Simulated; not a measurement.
# GaP monolayer under uniaxial strain along the armchair direction, normal to a, with the width clamped, part 2 of 2

Aim: how do the optical modes of GaP monolayer shift and split under this strain?

DFT LDA, scalar-relativistic, plane waves, PAW; PAW set soft_1.

So far, gap on the k-mesh (eV): step 2 (bringing the structure to rest) 1.83.

## Step 3: Tight relaxation

Phonons need small forces and stress, so the relaxation is finished with tight tolerances on 9×9×1 k points.

File input.yaml:

```yaml
crystal:
  lattice:
    - [3.8271330112, 0.0, 0.0]
    - [-1.9135665056, 3.3143944114, 0.0]
    - [0.0, 0.0, 24.6]
  atoms:
    - { symbol: Ga, position: [0.3333333333, 0.6666666667, 0.4134216414] }
    - { symbol: P, position: [0.6666666667, 0.3333333333, 0.3995864887] }
  periodic: [true, true, false]
kpoints:
  mp_grid: { grid: [9, 9, 1] }
hamiltonian:
  xc: lda
  pseudopotentials: { kind: paw, paw: { folder: soft_1 }, xc_functional: pbe }
scf:
  occupations: { method: fixed }
output:
  forces: true
  stress: true
  eigenvalues: true
relax:
  adjacent_minimum: "off"
  f_tol: 0.001
  max_steps: 60
  cell: { stress_2d_tol: 0.002 }
```

Command:

```console
> dft run input.yaml --threads 4 --pin off --max-ram 16384MiB --backend cpu --events-out ev --progress --plain --runs-dir out
```

Numbers of over 12 decimals in the logs are rounded to 6 here.

The program printed:

```text
[...]
Crystal: 2 atoms, lattice volume = 312.042 Å³
Basis set: ecut = 420 eV, 6143 PW (Γ)
Bands: 13, of which v1, the nominal top of the filled ones, is band 9 counted from 1 (8 counted from 0)
Symmetry: 6 space group operations
[...]
k-points: 12 of 81 (time reversal used)
[...]
° read free of the cell's end (the report's vacuum.weakly_bound_levels)
--- Relaxed structure (3 steps of the walk, 3 accepted, 1 SCFs on fresh bases) ---
[...]
cell:  # Å, volume = 311.9526 Å³
    - [3.826585, 0, 0]
    - [-1.913293, 3.313920, 0]
    - [0, 0, 24.6]
  atoms:
    - { symbol: Ga, position: [0.333333, 0.666667, 0.413453] }
    - { symbol: P, position: [0.666667, 0.333333, 0.399555] }
[key lines of the parts left out:]
SCF converged after 9 iterations
Free energy (F): -4432.633301 eV
Fermi energy:    -5.547540 eV
P = ½ c Tr σ = 0.0015 N/m
```

The job ended after 6 s (4 threads of Arm Neoverse V2, shared host; peak memory 0.5 GiB; 22 s of CPU time).

Little changed from the start: no atom moved by 0.005 Å and no cell edge by 0.1 %.

Numbers from this step:

```
gap on the k-mesh : 1.839 eV
area per atom     : 6.34 Å²
```

The largest force component left is 0.46 meV/Å, within the tolerances set.

## Step 4: Zone-centre response at rest

Phonons follow from the second derivative of the energy, found here by linear response.

The modes at rest are the reference of the series.

input.yaml, the sections that differ from step 3:

```yaml
crystal:
  lattice:
    - [3.8265854245, 0.0, 0.0]
    - [-1.9132927123, 3.3139201874, 0.0]
    - [0.0, 0.0, 24.6]
  atoms:
    - { symbol: Ga, position: [0.3333333333, 0.6666666667, 0.4134533489] }
    - { symbol: P, position: [0.6666666667, 0.3333333333, 0.3995547812] }
  periodic: [true, true, false]
output:
  eigenvalues: true
phonons:
  method: dfpt
# kpoints, hamiltonian, scf: as in step 3
# relax: removed
```

The program printed:

```text
[...]
Crystal: 2 atoms, lattice volume = 311.953 Å³
Basis set: ecut = 420 eV, 6143 PW (Γ), exchange–correlation on 54×54×360 points (8 copies of the dense FFT grid, shifted against one another)
Bands: 13, of which v1, the nominal top of the filled ones, is band 9 counted from 1 (8 counted from 0)
Symmetry: 6 space group operations
k-points: 25 of 81 (irreducible under 2 space group operations, time reversal used)
[...]
SCF iter   1: F=—  HF=-4433.126637 eV  |F-HF|=—  |Δ(HF+E_count)|=         —  Δρ=1.78e-2  dr2=1.60e0  ethr=3.10e-3  ⟨swp⟩=7.7  Hψ=2238  notcnv=0  defer=45
[...]
SCF iter  11: F=-4432.633286 eV  HF=-4432.633286 eV  |F-HF|=1.82e-11  |Δ(HF+E_count)|=  1.46e-11  Δρ=3.16e-8  dr2=2.04e-12  ethr=1.00e-12  ⟨swp⟩=20.5  Hψ=3426  notcnv=0
SCF 1 converged in 11 iterations: F = -4432.633286 eV  dr2 = 2.04e-12
[...]
DFPT response loops at Γ: preconditioner auto → none (the input reference at scf.mixing.eps_inf says where Resta's filter doesn't serve); β = 0.50; Broyden in place of MSR1
SCF converged after 11 iterations
Free energy (F): -4432.633286 eV
[...]
Internal energy: -4432.633286 eV  (E = F + TS)
E sigma→0 (E₀):  -4432.633286 eV
Fermi energy:    -5.547558 eV
[...]
--- Band table (eV; the first three rows and the last of 25) ---
  k-point 0: bands = [... 5 lower, -16.8263, -7.9794, -6.0340, -6.0340, -3.7085, -1.6581, -0.7370, -0.7370]
  k-point 1: bands = [... 5 lower, -16.6947, -7.9071, -7.1232, -6.2916, -2.8809, -1.5264 (-1.5264°), -0.7493, -0.2059]
  k-point 2: bands = [... 5 lower, -16.3069, -9.0714, -7.3312, -6.8203, -2.6716, -1.5106 (-1.5106°), -0.0696, 0.3904]
  k-point 24: bands = [... 5 lower, -15.3727, -11.0254, -8.4802, -6.3670, -2.5778, -0.5714, 0.0965, 0.7943]
  ° read free of the cell's end (the report's vacuum.weakly_bound_levels)
--- Phonons (Γ-DFPT): 4 representative perturbations + reference, on 25 of 81 k-points (Σ response iterations 16) ---
  k mesh reduced under 2 symmetry operations, with k and −k counted as one. Each operation leaves every solved perturbation unchanged. A smaller set is not used because it would not reduce the number of displacements times k-points to solve
  ASR residual: 1.023e-4 → 0.000e0 eV/Å²; symmetrization residual: 6.731e-6 eV/Å²
  ASR residual per site (eV/Å²): 1.02e-4 2.93e-5
  Γ frequencies (cm⁻¹): 0.00 0.00 0.00 119.08 436.52 436.52
  non-analytic LO–TO correction: not included (Born effective charges unavailable; polar crystals: no LO–TO splitting at Γ)
```

The job ended after 13 s (4 threads; peak memory 0.74 GiB).

In the SCF lines HF is the Harris–Foulkes energy and dr2 the Hartree energy of the density residual, in eV; the loop may stop once dr2 is under the threshold and the program's other checks hold. Hψ counts applications of the Hamiltonian.

Numbers from this step:

```yaml
sum_rule_residual_before_enforcement: 1.02e-4 eV/Å²
point_group: 3m
highest_optical_mode_at_the_zone_centre_no_lo_to_term: 436.5 cm⁻¹
lowest_optical_zone_centre_mode: 119.1 cm⁻¹
```

Without the LO-TO term. Patterns of degenerate modes are one choice out of their space. Modes at Γ, with each element's share of the kinetic energy:

| mode | frequency (cm⁻¹) | symmetry | Ga % | P % |
| --- | --- | --- | --- | --- |
| 1 | 0.0 | acoustic | 69 | 31 |
| 2 | 0.0 | acoustic | 69 | 31 |
| 3 | 0.0 | acoustic | 69 | 31 |
| 4 | 119.1 | A1 | 31 | 69 |
| 5 | 436.5 | E | 31 | 69 |
| 6 | 436.5 | E | 31 | 69 |

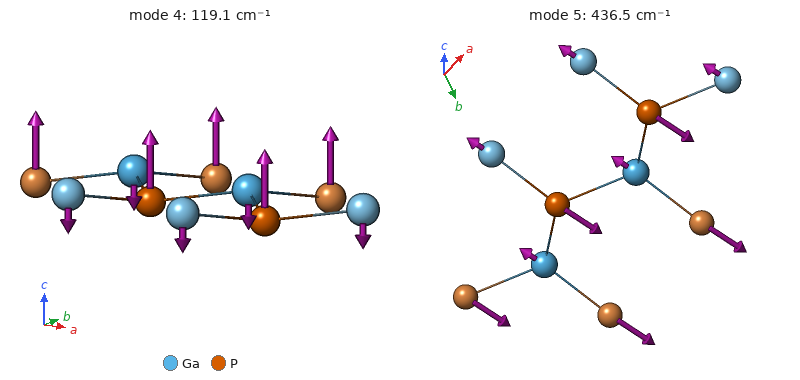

Displacement patterns of modes 4 and 5 at Γ; arrows are exaggerated. 2×1×1 cells are drawn. Some periodic images of atoms are drawn too.

Before it was imposed, the acoustic sum rule was missed by 1.0e-4 eV/Å². Small misses are needed for a sound result but don't prove that mesh and cutoff are converged. The lowest optical mode is real, 119 cm⁻¹.

## Step 5: A member of the series: uniaxial strain of +5 % along the armchair direction, normal to a, with the width clamped

The cell takes a uniaxial strain of +5 % along the armchair direction, normal to a, with the width clamped. The cell is held, and the atoms relax in it.

input.yaml, the sections that differ from step 4:

```yaml
crystal:
  lattice:
    - [3.8265854245, 0.0, 0.0]
    - [-1.9132927123, 3.4796161969, 0.0]
    - [0.0, 0.0, 24.6]
  atoms:
    - { symbol: Ga, position: [0.335240797, 0.670481594, 0.4117768559] }
    - { symbol: P, position: [0.664759203, 0.329518406, 0.4012312742] }
  periodic: [true, true, false]
output:
  forces: true
  stress: true
  eigenvalues: true
relax:
  adjacent_minimum: "off"
  f_tol: 0.001
  max_steps: 60
# kpoints, hamiltonian, scf: as in step 4
# phonons: removed
```

The program printed:

```text
[...]
--- Relaxed structure (4 steps of the walk, 4 accepted, 0 SCFs on fresh bases) ---
  F+E_penalty+E_count = -4432.56673741 eV   max|allowed force component| = 3.686e-4 eV/Å
  cell:  # Å, volume = 327.5502 Å³
    - [3.8265854245, 2.749291990671524e-11, 0.0]
    - [-1.913292712275, 3.479616, 0.0]
    - [0.0, 0.0, 24.6]
  atoms:
    - { symbol: Ga, position: [0.335593, 0.671187, 0.411459] }
    - { symbol: P, position: [0.664407, 0.328813, 0.401549] }
[key lines of the parts left out:]
SCF converged after 6 iterations
Free energy (F): -4432.566737 eV
Fermi energy:    -5.553205 eV
P = ½ c Tr σ = -2.1586 N/m
```

Run time: 11 s. Hardware: 4 threads; peak memory 0.55 GiB.

The steps of the relaxation:

| step | energy less that of the first step (eV) | largest force component (eV/Å) |
| --- | --- | --- |
| 1 | 0.0000 | 0.0584 |
| 2 | -0.0001 | 0.0271 |
| 3 | -0.0002 | 0.0039 |
| 4 | -0.0002 | 0.0004 |

Forces are held to the 2 operations that the run works with; a distortion that breaks them can't arise in this run.

The relaxed structure:

```cif
data_structure
_symmetry_space_group_name_H-M 'P 1'
_symmetry_Int_Tables_number 1
_cell_length_a 3.8266
_cell_length_b 3.9709
_cell_length_c 24.6000
_cell_angle_alpha 90.000
_cell_angle_beta 90.000
_cell_angle_gamma 118.805
_cell_volume 327.55
loop_
_atom_site_label
_atom_site_type_symbol
_atom_site_fract_x
_atom_site_fract_y
_atom_site_fract_z
_atom_site_occupancy
Ga1 Ga 0.33559 0.67119 0.41146 1
P2 P 0.66441 0.32881 0.40155 1
```

Numbers from this step:

```yaml
gap_on_the_k_mesh: 1.053 eV
area_per_atom: 6.658 Å²
```

The largest force component left is 0.64 meV/Å.

## Step 6: Zone-centre modes of the member: uniaxial strain of +5 % along the armchair direction, normal to a, with the width clamped

The zone-centre modes follow for uniaxial strain of +5 % along the armchair direction, normal to a, with the width clamped.

input.yaml, the sections that differ from step 5:

```yaml
crystal:
  lattice:
    - [3.8265854245, 0.0, 0.0]
    - [-1.9132927123, 3.4796161969, 0.0]
    - [0.0, 0.0, 24.6]
  atoms:
    - { symbol: Ga, position: [0.3355933559, 0.6711867117, 0.4114588901] }
    - { symbol: P, position: [0.6644066441, 0.3288132883, 0.40154924] }
  periodic: [true, true, false]
output:
  eigenvalues: true
phonons:
  method: dfpt
# kpoints, hamiltonian, scf: as in step 5
# relax: removed
```

The program printed:

```text
zone centre: on kpoints.mp_grid the ground state, and the responses unless they are solved on pairs of k-points, stand on 25 of the mesh's 81 k-points, reduced under 2 symmetry operations, with k and −k counted as one. Each operation leaves every solved displacement unchanged or reverses it
[...]
Crystal: 2 atoms, lattice volume = 327.550 Å³
Basis set: ecut = 420 eV, 6455 PW (Γ), exchange–correlation on 54×54×360 points (8 copies of the dense FFT grid, shifted against one another)
Bands: 13, of which v1, the nominal top of the filled ones, is band 9 counted from 1 (8 counted from 0)
Symmetry: 2 space group operations
k-points: 25 of 81 (time reversal used)
[...]
SCF iter   1: F=—  HF=-4433.024255 eV  |F-HF|=—  |Δ(HF+E_count)|=         —  Δρ=1.70e-2  dr2=1.51e0  ethr=3.10e-3  ⟨swp⟩=7.7  Hψ=2249  notcnv=0  defer=45
[...]
SCF iter  11: F=-4432.566722 eV  HF=-4432.566722 eV  |F-HF|=4.46e-11  |Δ(HF+E_count)|=  3.64e-12  Δρ=8.12e-8  dr2=1.81e-11  ethr=1.00e-12  ⟨swp⟩=19.4  Hψ=3345  notcnv=0
SCF 1 converged in 11 iterations: F = -4432.566722 eV  dr2 = 1.81e-11
[...]
SCF converged after 11 iterations
Free energy (F): -4432.566722 eV
[...]
Internal energy: -4432.566722 eV  (E = F + TS)
E sigma→0 (E₀):  -4432.566722 eV
Fermi energy:    -5.553228 eV
[...]
--- Band table (eV; the first three rows and the last of 25) ---
  k-point 0: bands = [... 5 lower, -16.6793, -7.7864, -6.4848, -6.0781, -4.5007, -1.5013 (-1.5014°), -1.0686, -0.8695]
  k-point 1: bands = [... 5 lower, -16.5640, -7.8667, -7.4529, -6.2916, -3.4382, -1.3804 (-1.3805°), -1.1533, -0.4001]
  k-point 2: bands = [... 5 lower, -16.2269, -9.4057, -7.2296, -6.7391, -2.7577, -1.4360 (-1.4360°), -0.4981, -0.0828]
  k-point 24: bands = [... 5 lower, -15.2716, -11.1026, -8.5539, -6.2413, -2.5951, -1.5041, -0.5626, 0.6896]
  ° read free of the cell's end (the report's vacuum.weakly_bound_levels)
[...]
ASR residual: 2.091e-4 → 0.000e0 eV/Å²; symmetrization residual: 2.280e-6 eV/Å²
  ASR residual per site (eV/Å²): 2.09e-4 5.39e-5
  Γ frequencies (cm⁻¹): 0.00 0.00 0.00 85.71 395.24 409.08
[...]
```

Elapsed: 18 s, on 4 threads; peak memory 0.77 GiB; 65 s of CPU time.

This step gave:

```yaml
sum_rule_residual_before_enforcement: 2.09e-4 eV/Å²
point_group: m
highest_optical_mode_at_the_zone_centre_no_lo_to_term: 409.1 cm⁻¹
lowest_optical_zone_centre_mode: 85.71 cm⁻¹
```

Without the LO-TO term. Patterns of degenerate modes are one choice out of their space. Modes at Γ, with each element's share of the kinetic energy:

| mode | frequency (cm⁻¹) | symmetry | Ga % | P % |
| --- | --- | --- | --- | --- |
| 1 | 0.0 | acoustic | 69 | 31 |
| 2 | 0.0 | acoustic | 69 | 31 |
| 3 | 0.0 | acoustic | 69 | 31 |
| 4 | 85.7 | A' | 31 | 69 |
| 5 | 395.2 | A' | 31 | 69 |
| 6 | 409.1 | A'' | 31 | 69 |

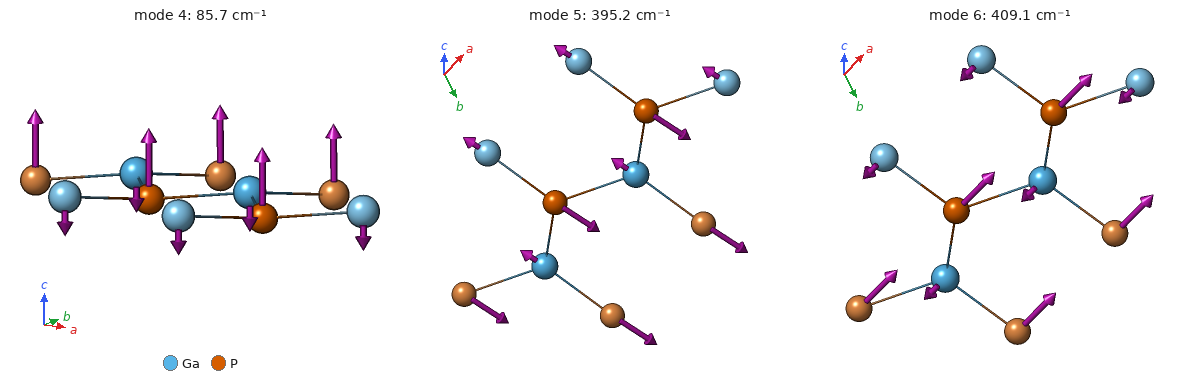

Displacement patterns of modes 4, 5 and 6 at Γ; arrows are exaggerated. 2×1×1 cells are drawn. Some periodic images of atoms are drawn too.

The lowest optical mode is real, 85.7 cm⁻¹, and the highest lies at 409.1 cm⁻¹.

## Step 7: Relaxation of a member: uniaxial strain of -3 % along the armchair direction, normal to a, with the width clamped

The cell takes a uniaxial strain of -3 % along the armchair direction, normal to a, with the width clamped. The cell is held, and the atoms relax in it.

input.yaml, the sections that differ from step 6:

```yaml
crystal:
  lattice:
    - [3.8265854245, 0.0, 0.0]
    - [-1.9132927123, 3.2145025817, 0.0]
    - [0.0, 0.0, 24.6]
  atoms:
    - { symbol: Ga, position: [0.3321083574, 0.6642167149, 0.4144301254] }
    - { symbol: P, position: [0.6678916426, 0.3357832851, 0.3985780047] }
  periodic: [true, true, false]
output:
  forces: true
  stress: true
  eigenvalues: true
relax:
  adjacent_minimum: "off"
  f_tol: 0.001
  max_steps: 60
# kpoints, hamiltonian, scf: as in step 6
# phonons: removed
```

The program printed:

```text
[...]
Crystal: 2 atoms, lattice volume = 302.594 Å³
Basis set: ecut = 420 eV, 5939 PW (Γ)
Bands: 13, of which v1, the nominal top of the filled ones, is band 9 counted from 1 (8 counted from 0)
Symmetry: 2 space group operations
[...]
k-points: 25 of 81 (time reversal used)
[...]
--- Relaxed structure (5 steps of the walk, 5 accepted, 0 SCFs on fresh bases) ---
  F+E_penalty+E_count = -4432.60812921 eV   max|allowed force component| = 2.940e-4 eV/Å
  cell:  # Å, volume = 302.5940 Å³
    - [3.8265854245, 2.976037722044329e-11, 0.0]
    - [-1.913292712275, 3.214503, 0.0]
    - [0.0, 0.0, 24.6]
  atoms:
    - { symbol: Ga, position: [0.331428, 0.662856, 0.414921] }
    - { symbol: P, position: [0.668572, 0.337144, 0.398087] }
[key lines of the parts left out:]
SCF converged after 2 iterations
Free energy (F): -4432.608129 eV
Fermi energy:    -5.539538 eV
P = ½ c Tr σ = 1.4550 N/m
```

It took 11 s on 4 threads; peak memory 0.53 GiB; 43 s of CPU time.

The steps of the relaxation:

| step | energy less that of the first step (eV) | largest force component (eV/Å) |
| --- | --- | --- |
| 1 | 0.0000 | 0.1486 |
| 2 | -0.0008 | 0.0572 |
| 3 | -0.0011 | 0.0066 |
| 4 | -0.0011 | 0.0003 |
| 5 | -0.0011 | 0.0003 |

Forces are held to the 2 operations that the run works with; a distortion that breaks them can't arise in this run.

The atoms that moved most (Å):

| atom | dx | dy | dz | length |
| --- | --- | --- | --- | --- |
| Ga1 | 0.000 | -0.004 | 0.012 | 0.013 |
| P2 | 0.000 | 0.004 | -0.012 | 0.013 |

Final coordinates:

```
Ga P
1.0
     3.82659    0.00000    0.00000
    -1.91329    3.21450    0.00000
     0.00000    0.00000   24.60000
Ga P
1 1
Direct
  0.33143 0.66286 0.41492
  0.66857 0.33714 0.39809
```

This step gave:

- gap on the k-mesh: 2.052 eV
- area per atom: 6.15 Å²

The largest force component left is 0.54 meV/Å.

Between step 5 and this run (strain -3 %) the value for the gap on the k-mesh moves from 1.05 eV to 2.05 eV.

## Step 8: Zone-centre modes of the member: uniaxial strain of -3 % along the armchair direction, normal to a, with the width clamped

The zone-centre modes follow for uniaxial strain of -3 % along the armchair direction, normal to a, with the width clamped.

input.yaml, the sections that differ from step 7:

```yaml
crystal:
  lattice:
    - [3.8265854245, 0.0, 0.0]
    - [-1.9132927123, 3.2145025817, 0.0]
    - [0.0, 0.0, 24.6]
  atoms:
    - { symbol: Ga, position: [0.3314280524, 0.6628561048, 0.4149210963] }
    - { symbol: P, position: [0.6685719476, 0.3371438952, 0.3980870338] }
  periodic: [true, true, false]
output:
  eigenvalues: true
phonons:
  method: dfpt
# kpoints, hamiltonian, scf: as in step 7
# relax: removed
```

The program printed:

```text
[...]
Crystal: 2 atoms, lattice volume = 302.594 Å³
Basis set: ecut = 420 eV, 5939 PW (Γ), exchange–correlation on 54×54×360 points (8 copies of the dense FFT grid, shifted against one another)
Bands: 13, of which v1, the nominal top of the filled ones, is band 9 counted from 1 (8 counted from 0)
Symmetry: 2 space group operations
k-points: 25 of 81 (time reversal used)
[...]
k-point 2: bands = [... 5 lower, -16.3218, -8.8053, -7.3749, -6.8281, -2.6306, -1.6052 (-1.6052°), 0.1770, 0.4345]
  k-point 24: bands = [... 5 lower, -15.4019, -10.9346, -8.3689, -6.4404, -2.6023, 0.0226 (0.0226°), 0.3523, 1.1203]
  ° read free of the cell's end (the report's vacuum.weakly_bound_levels)
[...]
ASR residual: 2.126e-4 → 0.000e0 eV/Å²; symmetrization residual: 3.882e-6 eV/Å²
  ASR residual per site (eV/Å²): 2.13e-4 7.99e-5
  Γ frequencies (cm⁻¹): 0.00 0.00 0.00 144.53 450.36 452.94
[...]
[key lines of the parts left out:]
SCF converged after 11 iterations
Free energy (F): -4432.608103 eV
Fermi energy:    -5.539565 eV
```

The job ended after 15 s (4 threads; peak memory 0.73 GiB).

This step gave:

```
sum-rule residual before enforcement                    : 2.13e-4 eV/Å²
highest optical mode at the zone centre (no LO-TO term) : 452.9 cm⁻¹
lowest optical zone-centre mode                         : 144.5 cm⁻¹
```

Without the LO-TO term. Patterns of degenerate modes are one choice out of their space. Modes at Γ, with each element's share of the kinetic energy:

| mode | frequency (cm⁻¹) | symmetry | Ga % | P % |
| --- | --- | --- | --- | --- |
| 1 | 0.0 | acoustic | 69 | 31 |
| 2 | 0.0 | acoustic | 69 | 31 |
| 3 | 0.0 | acoustic | 69 | 31 |
| 4 | 144.5 | A' | 31 | 69 |
| 5 | 450.4 | A'' | 31 | 69 |
| 6 | 452.9 | A' | 31 | 69 |

The lowest optical mode is real, 145 cm⁻¹, and the highest lies at 452.9 cm⁻¹.

## Step 9: All members side by side

The members are set side by side, also those not shown above.

Energies are extrapolated to zero smearing, and E0 is that at rest; the cell is clamped and the atoms are relaxed. State of the crystal along the series:

| strain (%) | E - E0 (meV/atom) | gap on mesh (eV) |
| --- | --- | --- |
| -3 | 12.59 | 2.052 |
| -2 | 5.573 | 2.074 |
| -1 | 1.388 | 1.99 |
| 0 | 0 | 1.839 |
| 1 | 1.37 | 1.684 |
| 2 | 5.448 | 1.528 |
| 3 | 12.18 | 1.368 |
| 4 | 21.48 | 1.209 |
| 5 | 33.28 | 1.052 |

Optical modes are counted from below at rest and tracked from member to member by their patterns, and modes that stay within 0.3 cm⁻¹ of each other stand once; labels, where given, are those at rest, then, where named, those of the strained cell; the cell is clamped and the atoms are relaxed. Optical modes along the series:

| strain (%) | optical mode 1 A1 to A' (cm⁻¹) | optical mode 2 E to A' single part (cm⁻¹) | optical mode 3 E to A'' single part (cm⁻¹) |
| --- | --- | --- | --- |
| -3 | 144.5 | 452.9 | 450.4 |
| -2 | 136 | 448.1 | 445.9 |
| -1 | 127.4 | 442.7 | 441.4 |
| 0 | 119.1 | 436.5 | 436.5 |
| 1 | 111.2 | 429.6 | 431.4 |
| 2 | 104.2 | 421.9 | 426 |
| 3 | 96.94 | 413.7 | 420.6 |
| 4 | 90.89 | 404.8 | 414.9 |
| 5 | 85.71 | 395.2 | 409.1 |

Value and slope at zero strain of a cubic (a lower polynomial where under five rows exist) through the rows within 2 % of rest. Slopes at rest:

| mode | frequency (cm⁻¹) | shift per percent of strain (cm⁻¹) |
| --- | --- | --- |
| optical mode 1 A1 to A' | 119 | -8.12 |
| optical mode 2 E to A' single part | 436.5 | -6.54 |
| optical mode 3 E to A'' single part | 436.5 | -4.98 |

## Step 10: Outcome

```
members                                                          : 9
highest optical mode at the zone centre (no LO-TO term), at rest : 436.5 cm⁻¹
optical mode 1 A1 to A', shift per percent                       : -8.12 cm⁻¹
optical mode 2 E to A' single part, shift per percent            : -6.54 cm⁻¹
optical mode 3 E to A'' single part, shift per percent           : -4.98 cm⁻¹
```

In words: The strain lowers the symmetry: the level at 436.5 cm⁻¹ splits, into 395.2 and 409.1 cm⁻¹ at +5 %. The fastest shift in the table of slopes is -8.1 cm⁻¹ for each percent (optical mode 1 A1 to A'). The width is clamped, so the contraction across the strain that a free sheet shows is left out. These are harmonic frequencies at zero temperature: anharmonic shifts, linewidths and thermal expansion are left out. The starting cell was built on a prototype and not taken from a measurement. The PAW files were made for PBE; the program adapts parts of them to the functional of the run, but their partial waves stay those of PBE, an approximation that was not tested in this session. Only the zone centre was solved, so an instability at another wavevector cannot show here. In a sheet the LO-TO splitting vanishes at the zone centre, so no such term is missing here.

[Logs are printed without paths, hosts, clocks, repeated set-up lines and the standing remarks that a program may print on its own settings, such as how far it seeks lower states.]

[Hosts, paths, dates, database ids (printed as entryN), source tags and the programs' standing remarks are cut or masked in the printed files.]
